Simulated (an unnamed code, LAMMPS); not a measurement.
# Glassy 33Al2O3-67P2O5 (mol %) (57 atoms): a short ab initio trajectory, part 3 of 3

How do the atoms of glassy 33Al2O3-67P2O5 (mol %) (57 atoms) move, and what local order do they keep?

unnamed code; Kohn-Sham DFT, PBE, PAW (set soft_2), plane waves.

The cell: 6 Al, 12 P and 39 O. The quench rate of 60 K/ps is orders of magnitude faster than experiment. The starting topology of bonds comes from the classical model. The Brillouin zone is sampled at Γ only, in a cell whose shortest periodic width is 9 Å.

So far, density (g/cm³): step 4 (distances and neighbours late in the run) 2.42.

## (5) Single point at the last frame (continued)

A closer look about P8, picked at random: 17 atoms, nearest first, numbered in the order of the input, with positions taken from that point.

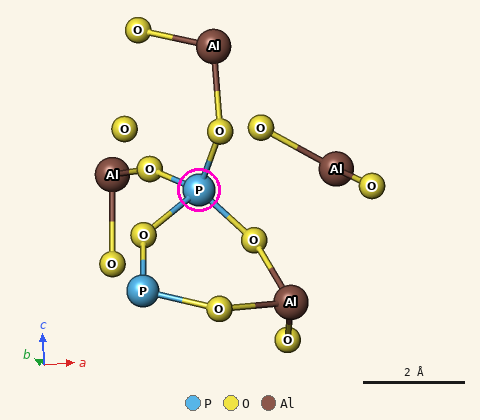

The atoms of the table, within 3.6 Å (arrows a, b, c point along x, y, z); some may hide others; the central atom is ringed.

```csv
atom,x,y,z,distance (Å),bonds,Löwdin charge (e),Fx,Fy,Fz (eV/Å)
P8,0.00,0.00,0.00,0.00,4,2.23,-1.45,-0.11,-0.42
O47,1.04,-0.22,-1.05,1.49,2,-0.75,0.03,-0.26,0.70
O39,-0.74,1.26,0.33,1.50,2,-0.75,-0.35,0.96,-0.42
O33,0.32,-0.78,1.24,1.50,2,-0.79,0.64,-0.85,0.14
O40,-1.31,-0.79,-0.75,1.71,2,-0.73,-1.76,-0.02,-0.72
O29,1.66,1.82,0.96,2.65,2,-0.82,0.32,-0.13,-1.44
Al2,0.28,-0.60,2.93,3.01,4,1.42,-1.29,0.20,1.99
P18,-1.60,-1.99,-1.72,3.08,4,2.19,4.47,-2.13,0.40
Al4,1.44,-1.76,-2.15,3.13,5,1.34,1.27,0.87,-0.92
O38,-1.88,-2.09,1.56,3.22,2,-0.72,-1.18,-0.99,-0.39
Al6,-1.16,3.02,0.05,3.24,4,1.41,0.63,-0.66,0.83
O34,-0.16,-2.52,-2.11,3.28,2,-0.75,-1.93,1.05,0.37
O31,-0.99,0.67,3.20,3.41,2,-0.77,-0.67,-0.85,0.54
O53,3.50,-0.08,-0.11,3.50,2,-0.78,-0.23,0.86,0.32
O43,1.69,-0.04,-3.10,3.53,2,-0.76,0.98,-2.86,-1.17
O19,-1.25,2.85,-1.73,3.56,2,-0.79,-1.54,-0.24,2.22
Al5,3.15,1.75,0.05,3.60,4,1.37,2.00,-0.70,0.96
```

The column of bonds counts only the pairs O-P within 2.11 Å, O-Al within 2.27 Å; other neighbours, such as metal atoms beside each other in a compound, aren't counted, and periodic images can show an atom twice.

## (6) Another try, on a changed input

A doubtful change is made on purpose, to see how the program answers.

input.yaml reads:

```yaml
crystal:
  lattice:
    - [9.2584, 0.0, 0.0]
    - [0.0, 9.2584, 0.0]
    - [0.0, 0.0, 9.2584]
  atoms:
    [... the 57 atom lines of step 5 ...]
kpoints:
  mp_grid: { grid: [1, 1, 1] }
hamiltonian:
  xc: pbe
scf:
  occupations: { method: fixed }
  max_iter: 60
output:
  forces: true
basis:
  ecutwfc: "40 Ry/bohr"
```

Launch:

```sh
> dft run input.yaml --threads 4 --pin off --max-ram 8192MiB --backend cpu --events-out ev --progress --plain --runs-dir out
```

Numbers of over 12 decimals in the logs are rounded to 6 here.

The log of the run:

```text
Error: YAML parse error: error: line 74 column 12: unknown unit factor `Ry/bohr`
  --> <input>:74:12
   |
72 |   forces: true
73 | basis:
74 |   ecutwfc: "40 Ry/bohr"
   |            ^ unknown unit factor `Ry/bohr`
```

Run time: 0.03 s. Hardware: 4 threads of Arm Neoverse V1, shared host; peak memory 0.022 GiB.

The run ended with an error.

The program's message: “Error: YAML parse error: error: line 74 column 12: unknown unit factor `Ry/bohr`”

The fault in the input: a cutoff in the wrong unit (basis.ecutwfc = "40 Ry/bohr"). The fix is to take out basis.ecutwfc.

## (7) Other settings

Changed here: scf.eigensolver.kind = "davidson", scf.mixing.algorithm = "broyden", scf.mixing.beta = 0.05 and total_charge = -1.

input.yaml, the sections that differ from step 6:

```yaml
scf:
  occupations: { method: fixed }
  mixing: { algorithm: broyden, beta: 0.05 }
  eigensolver: { kind: davidson }
output:
  forces: true
  stress: true
  populations: true
  dos:
    method: { smearing: { sigma: 0.1 } }
    de: 0.1
    projected: { site_lists: { Al: [Al], O: [O], P: [P] } }
  eigenvalues: true
total_charge: -1
# crystal, kpoints, hamiltonian: as in step 6
# basis: removed
```

The log of the run:

```text
Error: inconsistent input (scf.occupations.method, magnetization): a σ = 0 step fill (method: fixed, or a smearing width below the step floor) cannot realise an odd electron count (313) without a locked total moment — the per-k integer fill puts the same N_el/2 bands in each spin channel; [...]
```

Elapsed: 0.05 s, on 4 threads; peak memory 0.073 GiB.

The run ended with an error.

The program's message: “Error: inconsistent input (scf.occupations.method, magnetization): a σ = 0 step fill (method: fixed, or a smearing width below the step floor) cannot realise an odd electron count (313) without a lock …”

Runs without a result: scf.eigensolver.kind = "davidson", scf.mixing.algorithm = "broyden", scf.mixing.beta = 0.05 and total_charge = -1 (refused).

## (8) Outcome

```json
{
 "mean temperature, second half": "1056 K",
 "temperature swing, second half": "79.79 K",
 "mean pressure, second half": "0.8056 GPa",
 "slope of the conserved energy against time, by least squares": "-0.0831 meV/atom/ps",
 "free energy per atom": "-604.4282 eV/atom",
 "pressure": "-1.967 GPa",
 "r.m.s. force component": "1.243 eV/Å",
 "gap (highest filled to lowest empty level)": "2.714 eV",
 "wall time of the 2 DFT runs": "9.1 min"
}
```

In words: Over the second half of 200 fs the temperature averages 1056 K with swings of 80 K r.m.s. The conserved energy stays within 0.18 meV/atom, peak to peak. The mean temperature of 1056 K lies well off the 900 K of the input: without a thermostat, the energy that the start releases heats the cell. The count of bonds goes from 72 in the first frame to 75 in the last, by one set of cutoffs: 1 pairs passed out of them and 4 came within. The run spans 0.20 ps, too short for its means to be equilibrium values. Counting bonds as in the table, 50 % of Al atoms have 4 and as many 5, 92 % of O atoms have 2 and all P atoms have 4 bonded neighbours. 92 % of the oxygens bridge two formers (P and Al) and 8 % are non-bridging.

The highest filled and lowest empty levels differ by 2.71 eV (at Γ alone); a semilocal functional tends to put such gaps too low. In a disordered cell it changes from sample to sample, and tail or defect levels can set it.

Caveats: The starting topology of bonds comes from the classical model; in DFT 1 of its 72 bonded pairs passed out of the cutoffs and 4 came within them. The stress is far from hydrostatic: its diagonal is -3.5, -2.0, -0.4 GPa, compression counted positive. The pressure of -2.0 GPa is that of one thermal frame at a volume set beforehand, without the kinetic term.

[Logs are printed without paths, hosts, clocks, repeated set-up lines and the standing remarks that a program may print on its own settings, such as how far it seeks lower states.]

[Hosts, paths, dates, database ids (printed as entryN), source tags and the programs' standing remarks are cut or masked in the printed files.]
